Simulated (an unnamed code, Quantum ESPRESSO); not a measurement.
System: MgSc in the Bh ordering, space group P-6m2.

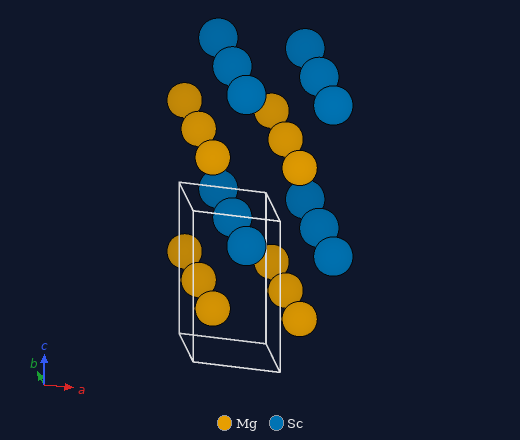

The structure (magnesium orange, scandium blue). 2×3×2 cells are drawn.

It takes space group P-6m2 (No. 187, hexagonal). Conventional cell: a = 3.108 Å, b = 3.108 Å, c = 5.294 Å, α = 90.00°, β = 90.00°, γ = 120.00°. Nearest to Mg lie 6 Mg at 3.11 Å and 6 Sc at 3.20 Å. Sc has 6 Sc at 3.11 Å and 6 Mg at 3.20 Å nearest. Farther neighbours are not listed.

```xyz
2
Lattice="3.1082 0.0000 0.0000 -1.5541 2.6918 0.0000 0.0000 0.0000 5.2939" Properties=species:S:1:pos:R:3 pbc="T T T"
Mg    0.0000    1.7945    1.3235
Sc    1.5541    0.8973    3.9704
```

Computed with the unnamed code: DFT LDA, scalar-relativistic, plane waves, PAW. Run with cutoff 420 eV, 6×6×4 k-mesh, Methfessel-Paxton occupations, smearing width 0.2 eV, 12×12×8 scattering mesh, electron occupations off, 2×2×2 q-mesh. The resistivity is not converged: the component that moves most changes by 16 % between the two finest meshes at 300 K. The structure is a hand-built model.

The structure was built from a prototype and need not be the compound's stable phase.

Q: What does the calculation give for the Eliashberg function α²F against phonon energy?

λ = 2∫α²F(ω)/ω dω weights soft modes most: the lower half of the spectrum holds 46 % of the area but 63 % of λ. Twice the integral of α²F/ω over this curve gives λ = 0.80, half of it from below 13.7 meV. The most distinct maxima of the Eliashberg function α²F (α²F) lie at 11.5, 12.8, 25.4, 26.6 and 29.6 meV, the highest at 11.5 meV.

The Eliashberg function α²F has structure finer than the step of the table below, so its rows give means over 1 meV, whole bins alone (the curve runs from 0.124 to 31.6 meV). Peaks (meV: height): α²F 11.5: 0.540, 12.8: 0.480, 25.4: 0.334, 26.6: 0.361, 29.6: 0.247; α²F tr 11.5: 0.730, 25.4: 0.324, 26.6: 0.348, 29.6: 0.351.

Eliashberg function α²F against phonon energy; means over each step:

```tsv
phonon energy (meV)	α²F	α²F tr
1	1.2e-4	6.5e-5
2	0.00157	8.4e-4
3	0.00667	0.00457
4	0.0170	0.0140
5	0.0355	0.0315
6	0.0545	0.0492
7	0.0692	0.0651
8	0.0831	0.0806
9	0.135	0.142
10	0.265	0.298
11	0.459	0.572
12	0.463	0.558
13	0.432	0.444
14	0.341	0.337
15	0.358	0.329
16	0.284	0.265
17	0.235	0.226
18	0.190	0.187
19	0.170	0.169
20	0.163	0.163
21	0.161	0.163
22	0.171	0.170
23	0.237	0.247
24	0.237	0.230
25	0.271	0.264
26	0.273	0.273
27	0.317	0.307
28	0.175	0.190
29	0.171	0.223
30	0.200	0.272
31	0.134	0.151
```

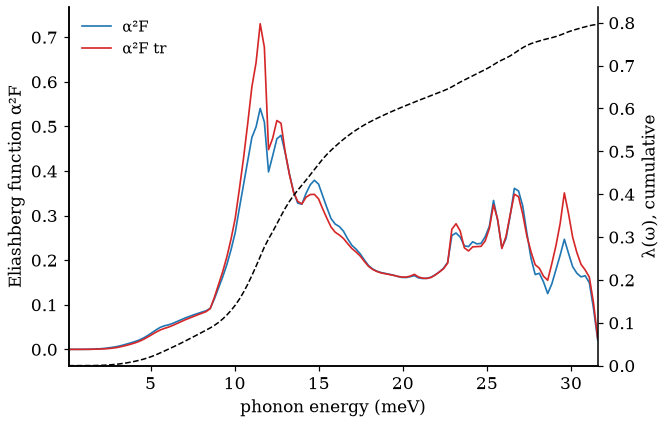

Eliashberg function α²F, plotted against phonon energy. The dashed line is the running λ.

Cost of the run (unnamed code, DFPT phonons and electron-phonon coupling, LDA, MgSc, 2 atoms, k-mesh 6×6×4, cutoff 420 eV, q-mesh 2×2×2, dense mesh 12×12×8): 36 s of wall time on 4 threads of Arm Neoverse V2, shared host.

[Logs are printed without paths, hosts, clocks, repeated set-up lines and the standing remarks that a program may print on its own settings, such as how far it seeks lower states.]

[Hosts, paths, dates, database ids (printed as entryN), source tags and the programs' standing remarks are cut or masked in the printed files.]

[This study's Quantum ESPRESSO runs used version 7.5.]
